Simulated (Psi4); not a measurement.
# Run report: CHFGaN (charge +1), single-point calculation

- system: CHFGaN, charge +1, multiplicity 2
- method: CAM-B3LYP/cc-pVDZ, UKS (Psi4 1.11)

The geometry is that of the parent species in another charge or spin state. The geometry comes from this level: PBE0-D4/def2-TZVP.

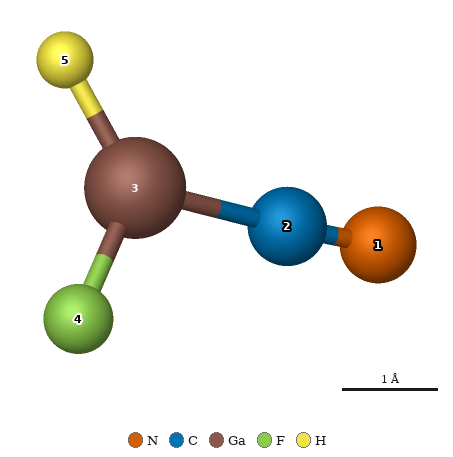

*The input geometry (ball-and-stick view, seen at a tilt; atoms are numbered from 1 in the order of the input). Sticks mark near contacts.*

Bond lengths as drawn: C–Ga 1.93 Å, C–N 1.15 Å, F–Ga 1.74 Å and Ga–H 1.54 Å.

**The input (job.inp)**
```
memory 2.2 GB

molecule {
  1 2
  N      1.214000    -1.657200     1.266000
  C      0.641000    -0.864700     0.656300
  Ga    -0.259700     0.519000    -0.345500
  F     -1.724700    -0.053500    -1.092600
  H      0.179200     1.982700    -0.525600
  symmetry c1
}

set {
  reference uks
  puream true
  e_convergence 1e-09
  d_convergence 1e-06
  scf_type pk
  dft_radial_points 99
  dft_spherical_points 590
  maxiter 100
  soscf true
  soscf_start_convergence 0.001
}

e = energy('cam-b3lyp/cc-pVDZ')
print_variables()
```

Hardware: 1 thread of Intel Xeon @ 2.50GHz (Skylake/Cascade Lake), 32 GiB of memory available, shared host.

Launched with:
```bash
psi4 job.inp job.out -n 1
```

**Log**
```
Psi4 1.11 release

   => Loading Basis Set <=

    Name: CC-PVDZ
    Role: ORBITAL
    Keyword: BASIS

         ---------------------------------------------------------
                                   SCF
                              UKS Reference
                        1 Threads,   2098 MiB Core
         ---------------------------------------------------------

  ==> Geometry <==

    Molecular point group: c1
    Full point group: C1

    Geometry (in Angstrom), charge = 1, multiplicity = 2:

       Center              X                  Y                   Z               Mass
    ------------   -----------------  -----------------  -----------------  -----------------
         N            1.438424337074    -1.684797180658     1.435640955093    14.003074004430
         C            0.865424337074    -0.892297180658     0.825940955093    12.000000000000
         GA          -0.035275662926     0.491402819342    -0.175859044907    68.925573500000
         F           -1.500275662926    -0.081097180658    -0.922959044907    18.998403162730
         H            0.403624337074     1.955102819342    -0.355959044907     1.007825032230

  Running in c1 symmetry.

  Rotational constants: A =      0.48922  B =      0.09805  C =      0.08168 [cm^-1]
  Rotational constants: A =  14666.34665  B =   2939.46607  C =   2448.69288 [MHz]
  Nuclear repulsion =  224.030503645129642

  Charge       = 1
  Multiplicity = 2
  Electrons    = 53
  Nalpha       = 27
  Nbeta        = 26

  ==> Algorithm <==

  SCF Algorithm Type is PK.
  DIIS enabled.
  MOM disabled.
  Fractional occupation disabled.
  Guess Type is SAD.
  Energy threshold   = 1.00e-09
  Density threshold  = 1.00e-06
  Integral threshold = 1.00e-12

  ==> Primary Basis <==

  Basis Set: CC-PVDZ
    Blend: CC-PVDZ
    Number of shells: 32
    Number of basis functions: 74
    Number of Cartesian functions: 79
    Spherical Harmonics?: true
    Max angular momentum: 2

  ==> DFT Potential <==

   => LibXC <=

    Version 7.1.2

   => Composite Functional: CAM-B3LYP <=

    CAM-B3LYP Hyb-GGA Exchange-Correlation Functional

    Deriv               =              1
    GGA                 =           TRUE
    Meta                =          FALSE

    Exchange Hybrid     =           TRUE
    MP2 Hybrid          =          FALSE

   => Exchange Functionals <=

    0.3500         Becke 88 [omega = 0.3300]
    0.4600   Short-range recipe for B88 functional - erf [omega = 0.3300]

   => Exact (HF) Exchange <=

    0.4600            HF,LR [omega = 0.3300]
    0.1900               HF

   => Correlation Functionals <=

    0.1900   Vosko, Wilk & Nusair (VWN5)
    0.8100   Lee, Yang & Parr

   => LibXC Density Thresholds  <==

    XC_HYB_GGA_XC_CAM_B3LYP:  1.00E-14

   => Molecular Quadrature <=

    Radial Scheme          =       TREUTLER
    Pruning Scheme         =           NONE
    Nuclear Scheme         =       TREUTLER

    Blocking Scheme        =         OCTREE
    BS radius alpha        =              1
    Pruning alpha          =              1
    Radial Points          =             99
    Spherical Points       =            590
    Total Points           =         280174
    Total Blocks           =           2084
    Max Points             =            256
    Max Functions          =             74
    Weights Tolerance      =       1.00E-15

  ==> Integral Setup <==

  Using in-core PK algorithm.
   Calculation information:
      Number of atoms:                   5
      Number of AO shells:              32
      Number of primitives:            161
      Number of atomic orbitals:        79
      Number of basis functions:        74

      Integral cutoff                 1.00e-12
      Number of threads:                 1

  Performing in-core PK
  Using 11555100 doubles for integral storage.
  We computed 129136 shell quartets total.
  Whereas there are 139656 unique shell quartets.

  Computing range-separated integrals for PK
  We computed 129136 wK shell quartets total.
  Whereas there are 139656 wK unique shell quartets.

  ==> DiskJK: Disk-Based J/K Matrices <==

    J tasked:                  Yes
    K tasked:                  Yes
    wK tasked:                 Yes
    Omega:               3.300E-01
    Memory [MiB]:             1075
    Schwarz Cutoff:          1E-12

  Cached 100.0% of DFT collocation blocks in 0.486 [GiB].

  Minimum eigenvalue in the overlap matrix is 5.9434035793E-03.
  Reciprocal condition number of the overlap matrix is 1.6391234425E-03.
    Using symmetric orthogonalization.

  ==> Pre-Iterations <==

  SCF Guess: Superposition of Atomic Densities via on-the-fly atomic UHF (no occupation information).

   -------------------------
    Irrep   Nso     Nmo
   -------------------------
     A         74      74
   -------------------------
    Total      74      74
   -------------------------

  ==> Iterations <==

                        Total Energy        Delta E     RMS |[F,P]|

   @UKS iter SAD: -2113.71292818190796   -2.11371e+03   0.00000e+00
   @UKS iter   1: -2117.13579282850424   -3.42286e+00   1.46897e-02 ADIIS/DIIS
   @UKS iter   2: -2117.27509365764308   -1.39301e-01   1.52460e-02 ADIIS/DIIS
   @UKS iter   3: -2117.56582202106893   -2.90728e-01   8.38224e-03 ADIIS/DIIS
   @UKS iter   4: -2117.70234266273701   -1.36521e-01   3.36573e-03 ADIIS/DIIS
   @UKS iter   5: -2117.72939190103079   -2.70492e-02   9.47180e-04 ADIIS/DIIS
   @UKS iter   6: -2117.73144386251033   -2.05196e-03   3.29985e-04 SOKS, nmicro=5
   @UKS iter   7: -2117.73280815643102   -1.36429e-03   1.40282e-04 SOKS, nmicro=5
Did not take a SOSCF step, using normal convergence methods
   @UKS iter   8: -2103.10540453569820    1.46274e+01   6.45582e-02 ADIIS/DIIS
   @UKS iter   9: -2117.72807291584422   -1.46227e+01   1.25380e-03 ADIIS/DIIS
   @UKS iter  10: -2117.73204618539603   -3.97327e-03   1.97166e-04 ADIIS/DIIS
   @UKS iter  11: -2117.73241871350638   -3.72528e-04   1.29913e-04 SOKS, nmicro=5
   @UKS iter  12: -2117.73368494614260   -1.26623e-03   3.20004e-04 SOKS, nmicro=5
   @UKS iter  13: -2117.73555556873180   -1.87062e-03   1.72620e-04 SOKS, nmicro=5
   @UKS iter  14: -2117.73612719034236   -5.71622e-04   2.19135e-04 SOKS, nmicro=5
   @UKS iter  15: -2117.73646503139344   -3.37841e-04   9.55677e-05 SOKS, nmicro=5
   @UKS iter  16: -2117.73656994592420   -1.04915e-04   7.68622e-05 SOKS, nmicro=5
   @UKS iter  17: -2117.73660973783535   -3.97919e-05   3.57060e-05 SOKS, nmicro=5
   @UKS iter  18: -2117.73662206253721   -1.23247e-05   2.41856e-05 SOKS, nmicro=5
   @UKS iter  19: -2117.73662603812818   -3.97559e-06   1.13716e-05 SOKS, nmicro=5
   @UKS iter  20: -2117.73662723070674   -1.19258e-06   7.29212e-06 SOKS, nmicro=5
   @UKS iter  21: -2117.73662759674880   -3.66042e-07   3.45420e-06 SOKS, nmicro=5
   @UKS iter  22: -2117.73662770663441   -1.09886e-07   2.18818e-06 SOKS, nmicro=5
   @UKS iter  23: -2117.73662774003697   -3.34026e-08   1.04347e-06 SOKS, nmicro=5
   @UKS iter  24: -2117.73662775011962   -1.00827e-08   6.58556e-07 SOKS, nmicro=5
   @UKS iter  25: -2117.73662775318553   -3.06591e-09   3.15330e-07 SOKS, nmicro=5
   @UKS iter  26: -2117.73662775411549   -9.29958e-10   1.98943e-07 SOKS, nmicro=conv
  Energy and wave function converged.

  ==> Post-Iterations <==

   Electrons on quadrature grid:
      Nalpha   =   26.9999991022 ; deviation = -8.978e-07
      Nbeta    =   25.9999991151 ; deviation = -8.849e-07
      Ntotal   =   52.9999982173 ; deviation = -1.783e-06

   @Spin Contamination Metric:   2.498990209E-02
   @S^2 Expected:                7.500000000E-01
   @S^2 Observed:                7.749899021E-01
   @S   Expected:                5.000000000E-01
   @S   Observed:                5.000000000E-01

    Orbital Energies [Eh]
    ---------------------

    Alpha Occupied:

       1A   -372.993467     2A    -46.348808     3A    -41.105699
       4A    -41.102918     5A    -41.102121     6A    -24.985022
       7A    -14.750626     8A    -10.611733     9A     -5.917293
      10A     -4.205041    11A     -4.199413    12A     -4.197449
      13A     -1.463005    14A     -1.319091    15A     -1.252695
      16A     -1.248385    17A     -1.248024    18A     -1.246593
      19A     -1.237128    20A     -0.892484    21A     -0.782252
      22A     -0.748535    23A     -0.728408    24A     -0.717312
      25A     -0.705610    26A     -0.692185    27A     -0.682801

    Alpha Virtual:

      28A     -0.282013    29A     -0.235836    30A     -0.208047
      31A     -0.154113    32A     -0.110138    33A     -0.051881
      34A     -0.026007    35A      0.031434    36A      0.049304
      37A      0.108890    38A      0.143400    39A      0.204894
      40A      0.234933    41A      0.260715    42A      0.283463
      43A      0.346809    44A      0.363423    45A      0.366172
      46A      0.496776    47A      0.570662    48A      0.589724
      49A      0.645494    50A      0.676721    51A      0.846907
      52A      0.890137    53A      0.899854    54A      1.040684
      55A      1.101887    56A      1.130365    57A      1.172936
      58A      1.224253    59A      1.262449    60A      1.319761
      61A      1.377716    62A      1.591246    63A      1.660047
      64A      1.664752    65A      2.071953    66A      2.134073
      67A      2.175526    68A      2.192501    69A      2.604333
      70A      3.437273    71A      3.441779    72A      3.452548
      73A      3.487251    74A      3.537510

    Beta Occupied:

       1A   -372.993487     2A    -46.348447     3A    -41.105638
       4A    -41.102302     5A    -41.101691     6A    -24.981293
       7A    -14.740683     8A    -10.608702     9A     -5.916693
      10A     -4.205066    11A     -4.198193    12A     -4.196381
      13A     -1.453872    14A     -1.289190    15A     -1.251281
      16A     -1.247923    17A     -1.246311    18A     -1.244595
      19A     -1.236157    20A     -0.876380    21A     -0.747034
      22A     -0.708136    23A     -0.708028    24A     -0.692469
      25A     -0.687759    26A     -0.644936

    Beta Virtual:

      27A     -0.509127    28A     -0.279060    29A     -0.211741
      30A     -0.189769    31A     -0.148102    32A     -0.098474
      33A     -0.048644    34A     -0.019438    35A      0.039823
      36A      0.049224    37A      0.111538    38A      0.147914
      39A      0.205034    40A      0.236229    41A      0.270453
      42A      0.293510    43A      0.357975    44A      0.368154
      45A      0.373073    46A      0.509566    47A      0.582916
      48A      0.619789    49A      0.652359    50A      0.697120
      51A      0.859934    52A      0.900525    53A      0.913084
      54A      1.055879    55A      1.116702    56A      1.135712
      57A      1.179352    58A      1.257049    59A      1.288538
      60A      1.337176    61A      1.402347    62A      1.623982
      63A      1.684633    64A      1.690999    65A      2.078413
      66A      2.146731    67A      2.189927    68A      2.220471
      69A      2.625569    70A      3.447009    71A      3.451029
      72A      3.456066    73A      3.496748    74A      3.545772

    Final Occupation by Irrep:
              A
    DOCC [    26 ]
    SOCC [     1 ]
    NA   [    27 ]
    NB   [    26 ]

  @UKS Final Energy: -2117.73662775411549

   => Energetics <=

    Nuclear Repulsion Energy =            224.0305036451296417
    One-Electron Energy =               -3379.4883028065146391
    Two-Electron Energy =                1113.1515961008612976
    DFT Exchange-Correlation Energy =     -75.4304246935918741
    Empirical Dispersion Energy =           0.0000000000000000
    VV10 Nonlocal Energy =                  0.0000000000000000
    Total Energy =                      -2117.7366277541154886

  UHF NO Occupations:
  HONO-2 :   25  A 1.9982845
  HONO-1 :   26  A 1.9902272
  HONO-0 :   27  A 1.0000000
  LUNO+0 :   28  A 0.0097728
  LUNO+1 :   29  A 0.0017155
  LUNO+2 :   30  A 0.0005298
  LUNO+3 :   31  A 0.0003581

Computation Completed

Properties will be evaluated at   0.000000,   0.000000,   0.000000 [a0]

Properties computed using the SCF density matrix

 Multipole Moments:

 ------------------------------------------------------------------------------------
     Multipole            Electronic (a.u.)      Nuclear  (a.u.)        Total (a.u.)
 ------------------------------------------------------------------------------------

 L = 1.  Multiply by 2.5417464519 to convert [e a0] to [Debye]
 Dipole X            :         -0.7784496            2.0203330            1.2418834
 Dipole Y            :          2.1287137           -1.3013557            0.8273581
 Dipole Z            :         -1.1571203            1.6835789            0.5264586
 Magnitude           :                                                    1.5823888

 ------------------------------------------------------------------------------------

	total time  =        373 seconds =       6.22 minutes

  Variable Map:
  ----------------------------------------------------------------------------
  "CURRENT ENERGY"              =>   -2117.736627754115
  "CURRENT REFERENCE ENERGY"    =>   -2117.736627754115
  "DD SOLVATION ENERGY"         =>       0.000000000000
  "DFT FUNCTIONAL TOTAL ENERGY" =>   -2117.736627754115
  "DFT TOTAL ENERGY"            =>   -2117.736627754115
  "DFT VV10 ENERGY"             =>       0.000000000000
  "DFT XC ENERGY"               =>     -75.430424693592
  "GRID ELECTRONS ALPHA"        =>      26.999999102182
  "GRID ELECTRONS BETA"         =>      25.999999115082
  "GRID ELECTRONS TOTAL"        =>      52.999998217265
  "NUCLEAR REPULSION ENERGY"    =>     224.030503645130
  "ONE-ELECTRON ENERGY"         =>   -3379.488302806515
  "PCM POLARIZATION ENERGY"     =>       0.000000000000
  "PE ENERGY"                   =>       0.000000000000
  "SCF ITERATION ENERGY"        =>   -2117.736627754115
  "SCF ITERATIONS"              =>      26.000000000000
  "SCF TOTAL ENERGY"            =>   -2117.736627754115
  "TWO-ELECTRON ENERGY"         =>    1113.151596100861
  "XC GRID RADIAL POINTS"       =>      99.000000000000
  "XC GRID SPHERICAL POINTS"    =>     590.000000000000
  "XC GRID TOTAL POINTS"        =>  280174.000000000000

  Array Variable Map:
  ----------------------------------------------------------------------------
  "CURRENT DIPOLE"              =>       1.241883421743 ... 0.526458569466 1 by 3
  "SCF DIPOLE"                  =>       1.241883421743 ... 0.526458569466 1 by 3
  "SCF TOTAL ENERGIES"          =>   -2113.712928181908 ... -2117.736627754115 1 by 27

    Psi4 run time: 0:06:12.58
```

**Key numbers**

- outcome: converged
- total energy: −2117.736628 hartree
- basis functions: 74
- ⟨S²⟩: 0.775
- wall time: 6.2 min
- peak memory: 1 GiB
